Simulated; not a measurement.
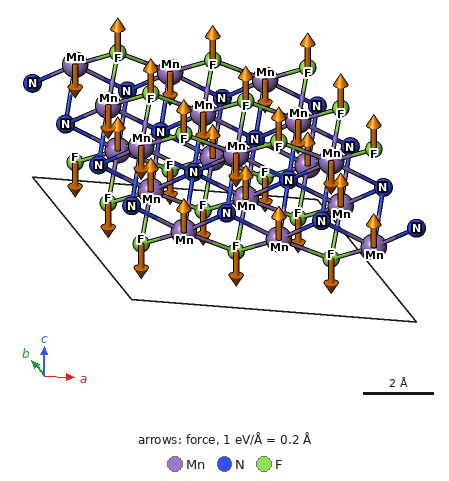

Starting geometry of a slab of composition Mn2NF2 (coarse preliminary run) with the computed forces as orange arrows. The picture is a ball-and-stick view of the 3 × 3 repeat of the cell, outlined in the plane, without the vacuum, seen from a free direction.

These are results of DFT PBE+D3(BJ), scalar-relativistic, plane waves, PAW, not measurements.

Input
```yaml
crystal:
  lattice:
    - [2.78462, 0.0, 0.0]
    - [-1.39231, 2.4115516599, 0.0]
    - [0.0, 0.0, 34.0]
  atoms:
    - { symbol: Mn, position: [0.3333333333, 0.6666666667, 0.5330253409], spin: 2.48 }
    - { symbol: Mn, position: [0.6666666667, 0.3333333333, 0.4669746591], spin: 2.48 }
    - { symbol: "N", position: [0.0, 0.0, 0.5] }
    - { symbol: F, position: [0.6666666667, 0.3333333333, 0.5598748928] }
    - { symbol: F, position: [0.3333333333, 0.6666666667, 0.4401251072] }
  periodic: [true, true, false]
basis:
  ecutwfc: 420
kpoints:
  mp_grid: { grid: [9, 9, 1] }
hamiltonian:
  xc: pbe
  dispersion: d3bj
scf:
  occupations: { method: gaussian, width: 0.1 }
output:
  forces: true
  stress: true
  eigenvalues: true
  populations: true
magnetization:
  spin_polarized: true
relax:
  adjacent_minimum: "off"
  f_tol: 0.05
  max_steps: 80
  cell: { stress_2d_tol: 0.02 }
```

Launched with:
```bash
dft run input.yaml --threads 2 --pin off --max-ram 6144MiB --backend cpu --events-out ev --progress --plain --runs-dir out
```

**What follows when this structure is relaxed?**

It isn't relaxed: the largest force vector, on F atoms, is 5.72 eV/Å. The final displacements follow the starting forces only in part (cosine between the two patterns 0.75). After 10 accepted moves (13 points after the start) the energy has fallen by 2.483 eV per cell of the calculation. The largest force component goes from 5.7 to 0.00024 eV/Å. At 3 points the geometry stayed and the basis and grid were re-selected for the new cell (energy shift of 71.0 meV per cell of the calculation at most each time). The largest moves relative to the cell and the layer's centre, 0.26 Å, are those of F4 and F5. F5 goes along the normal (−c). By element the largest moves are F 0.26 Å, Mn 0.01 Å. N stays in place. In the plane the drawn cell goes a 8.354 → 9.019 Å (+8.0 %), b 8.354 → 9.019 Å (+8.0 %). Some distances before and after: Mn1–F4 1.849 → 2.100 Å, Mn1–N3 1.961 → 2.061 Å, Mn1–Mn2 2.762 → 2.819 Å. Bond angles that change, for instance: F4–Mn1–F4 97.7° → 91.4°, Mn1–F4–Mn1 97.7° → 91.4°, N3–Mn1–F4 174.7° → 178.4°. The run took about 2.4 core-minutes on a shared host.
